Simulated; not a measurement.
A series of calculations on C₂H₄FN

Part 1: Relaxation

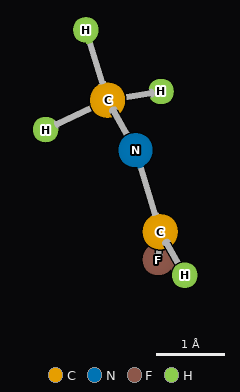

This is the input geometry for a relaxation of C2H4FN. The picture is a ball-and-stick view, seen from a free direction.

The run was meant to prepare an end point of a later path (torsion) calculation, from a guessed geometry; whether the relaxed structure still is that end point isn't judged here.

These are results of RKS PBE0-D4/def2-SVP, not measurements.

Input file:
```yaml
crystal:
  periodic: [false, false, false]
  atoms:
    - { symbol: C, position_ang: [0.03, 0.8977, -0.3263] }
    - { symbol: "N", position_ang: [0.8172, -0.0984, 0.2503] }
    - { symbol: C, position_ang: [0.1647, -1.1979, 0.4552] }
    - { symbol: F, position_ang: [-1.0261, -1.3087, 0.1575] }
    - { symbol: H, position_ang: [-0.4062, 0.6282, -1.3322] }
    - { symbol: H, position_ang: [-0.8501, 1.224, 0.3223] }
    - { symbol: H, position_ang: [0.6101, 1.8461, -0.4871] }
    - { symbol: H, position_ang: [0.7526, -2.0482, 0.9044] }
basis:
  gaussian: { orbitals: def2-SVP }
hamiltonian:
  xc: pbe0
  dispersion: d4
relax:
  f_tol: 0.015
  max_steps: 40
output:
  orbitals: {}
```

Run as
```bash
dft run input.yaml --threads 1 --pin off --max-ram 2048MiB --backend cpu --events-out ev --progress --plain --runs-dir out
```

Where does the relaxation end?

Answer. After 12 accepted moves (15 points after the start) the energy has fallen by 0.574 eV. Largest force component: 7.3 eV/Å at the start, 0.014 eV/Å at the end. The line search rejected the trial steps at points 3, 10, 13 of the run, counted from 0. The forces were under the threshold at step 12 (counted from 0), but the run went on from there. F4 moves most after the best rigid fit: 0.81 Å. Largest moves by element: F 0.81 Å, H 0.62 Å, N 0.43 Å, C 0.14 Å. Among the contacts that change: C3–F4 1.232 → 1.342 Å, N2–C3 1.295 → 1.245 Å, C1–N2 1.394 → 1.439 Å, C1–H6 1.141 → 1.102 Å. Bond angles that change, for instance: F4–C3–H8 122.2° → 111.1°, C1–N2–C3 112.8° → 121.7°, N2–C3–H8 116.2° → 123.8°. Among other motions, groups turn about C1–N2 by about 60°. The run took 39 s on 1 thread of Arm Neoverse V1 (shared host), peak memory 0.14 GiB.

The structure at the end:

```xyz
8

C    -0.0116    0.9307   -0.4590
N     0.7293   -0.2596   -0.1373
C     0.2172   -1.1958    0.5037
F    -1.0442   -1.2208    0.9611
H    -0.0174    1.0614   -1.5530
H    -1.0516    0.9407   -0.0934
H     0.5196    1.8032   -0.0464
H     0.7509   -2.1170    0.7684
```

After the run, drawn alike:

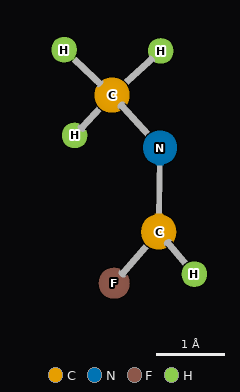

Part 2: Relaxation

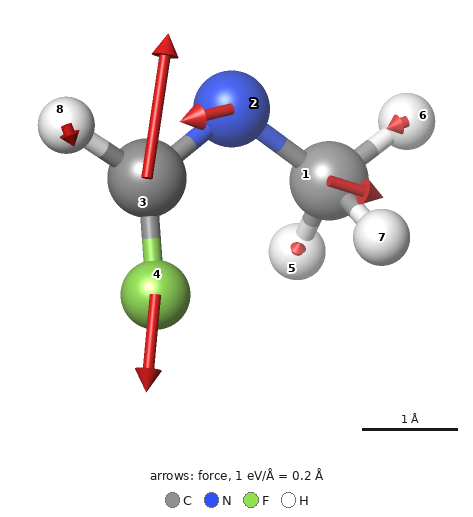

Starting geometry of C2H4FN with the computed forces as red arrows. A ball-and-stick model, seen at a tilt.

The run was meant to prepare an end point of a later path (torsion) calculation, from a guessed geometry; whether the relaxed structure still is that end point isn't judged here.

The calculation used RKS PBE0-D4/def2-SVP.

Input file:
```yaml
crystal:
  periodic: [false, false, false]
  atoms:
    - { symbol: C, position_ang: [0.03, 0.8977, -0.3263] }
    - { symbol: "N", position_ang: [0.8172, -0.0984, 0.2503] }
    - { symbol: C, position_ang: [1.83536, -0.42019, -0.48213] }
    - { symbol: F, position_ang: [2.04812, 0.12176, -1.56837] }
    - { symbol: H, position_ang: [-0.4062, 0.6282, -1.3322] }
    - { symbol: H, position_ang: [-0.8501, 1.224, 0.3223] }
    - { symbol: H, position_ang: [0.6101, 1.8461, -0.4871] }
    - { symbol: H, position_ang: [2.52073, -1.20966, -0.06091] }
basis:
  gaussian: { orbitals: def2-SVP }
hamiltonian:
  xc: pbe0
  dispersion: d4
relax:
  f_tol: 0.015
  max_steps: 40
```

Launched with:
```bash
dft run input.yaml --threads 1 --pin off --max-ram 2048MiB --backend cpu --events-out ev --progress --plain --runs-dir out
```

**Is this structure relaxed? If not, where do the atoms go?**

It isn't relaxed: the largest force vector, on C3, is 7.81 eV/Å. The final displacements have little in common with the starting forces (cosine between the two patterns 0.04). F4 moves most after the best rigid fit: 0.80 Å. Largest moves by element: F 0.80 Å, H 0.63 Å, N 0.43 Å, C 0.16 Å. Among the contacts that change: C3–F4 1.232 → 1.342 Å, N2–C3 1.295 → 1.245 Å, C1–N2 1.394 → 1.439 Å, C1–H6 1.141 → 1.101 Å. Bond angles that change, for instance: F4–C3–H8 122.2° → 111.1°, C1–N2–C3 112.8° → 121.7°, N2–C3–H8 116.2° → 123.8°. Among other motions, groups turn about C1–N2 by about 60°. After 20 accepted moves (23 points after the start) the energy has fallen by 13.5 kcal/mol. Largest force component: 6.9 eV/Å at the start, 0.0045 eV/Å at the end. The line search rejected the trial steps at points 5, 15, 22 of the run, counted from 0. The forces were under the threshold at step 7 (counted from 0), but the run went on from there.

Part 3: Path

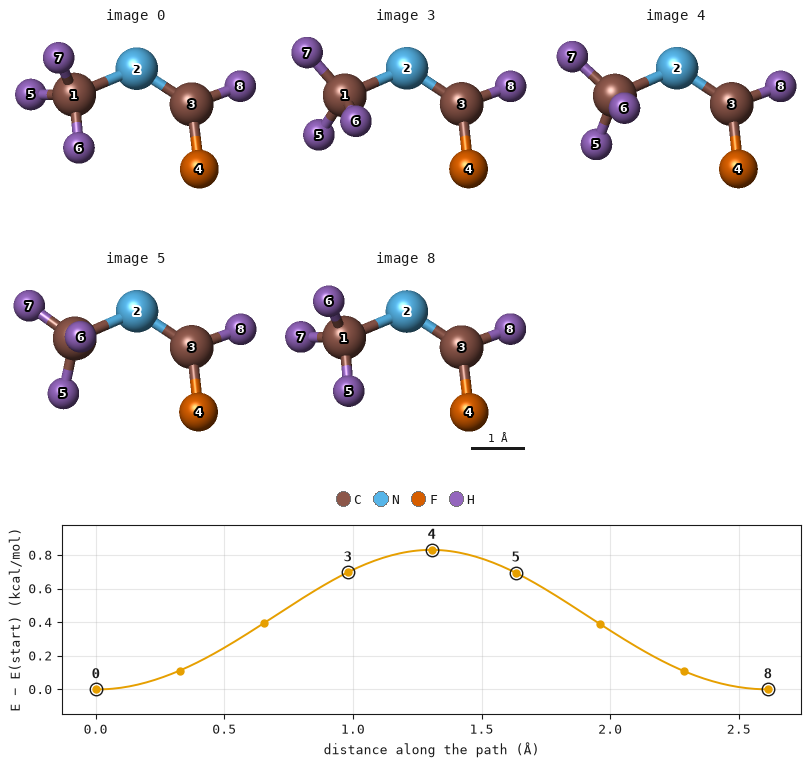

A search for the minimum-energy path of C2H4FN by the nudged elastic band. Images are numbered from 0 (start) to 8 (end). A ball-and-stick model, seen at a tilt.

Method: RKS PBE0-D4/def2-SVP.

The input:
```yaml
crystal:
  periodic: [false, false, false]
  atoms:
    - { symbol: C, position_ang: [-0.01089, 0.934022, -0.452174] }
    - { symbol: "N", position_ang: [0.731139, -0.256467, -0.133407] }
    - { symbol: C, position_ang: [0.216757, -1.198976, 0.496421] }
    - { symbol: F, position_ang: [-1.048213, -1.23121, 0.943468] }
    - { symbol: H, position_ang: [-0.008358, 1.072865, -1.545131] }
    - { symbol: H, position_ang: [-1.053759, 0.938084, -0.094867] }
    - { symbol: H, position_ang: [0.514344, 1.805016, -0.028742] }
    - { symbol: H, position_ang: [0.751181, -2.120535, 0.758531] }
basis:
  gaussian: { orbitals: def2-SVP }
hamiltonian:
  xc: pbe0
  dispersion: d4
neb:
  order_check: false
  images: 7
  f_tol: 0.05
  max_iterations: 60
  initial_path: idpp
  final_atoms:
    - { symbol: C, position_ang: [-0.06000876, 0.9892986, -0.30089855] }
    - { symbol: "N", position_ang: [0.49573506, 0.00959262, 0.59414468] }
    - { symbol: C, position_ang: [0.21739227, -1.19950271, 0.49492358] }
    - { symbol: F, position_ang: [-0.60507609, -1.73020923, -0.42269241] }
    - { symbol: H, position_ang: [-0.74039044, 0.5822153, -1.06686765] }
    - { symbol: H, position_ang: [-0.60057004, 1.74528223, 0.29009078] }
    - { symbol: H, position_ang: [0.76385337, 1.52080768, -0.80261261] }
    - { symbol: H, position_ang: [0.62126563, -1.9746855, 1.15801118] }
```

Launched with:
```bash
dft run input.yaml --threads 1 --pin off --max-ram 2048MiB --backend cpu --events-out ev --progress --plain --runs-dir out
```

What happens along the path, and what is the barrier?

The two ends have the same energy, and the highest point, image 4, lies 0.83 kcal/mol above the start. The motion is a rotation about the C1–N2 bond by about 120°. No bond forms or breaks between the ends. Among the angles between lasting bonds that change up to the highest image: N2–C1–H6 114.8° → 111.7°, N2–C1–H5 108.8° → 111.7°. The band converged in 6 iterations, with a climbing image at the top. At the top, the vibrational analysis gives one imaginary mode (131i cm⁻¹), as a transition state must have.
